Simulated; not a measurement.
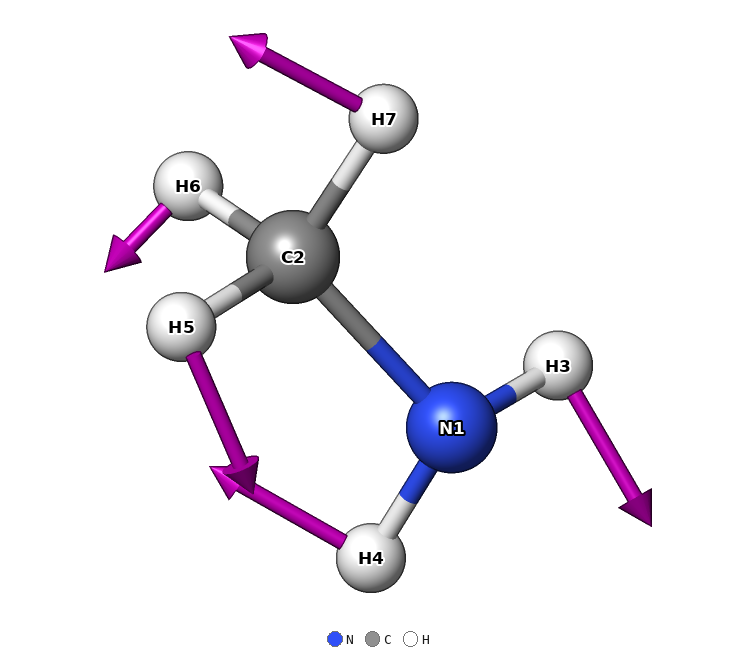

The arrows show one normal mode. Harmonic vibrations computed with RKS PBE0-D4/def2-TZVP at a stationary point of the same level.

Describe the motion.

Answer. Mostly angle bending.

Estimate its harmonic wavenumber.

Answer. 975 cm⁻¹; it is mode 3 of 15 counted from the lowest.

A run of the PBE0-D4/def2-TZVP vibrational analysis behind this (7 atoms in its input) took 14 s (wall time) on 4 threads of Arm Neoverse V1. The host was shared with other jobs. The program was a development build.
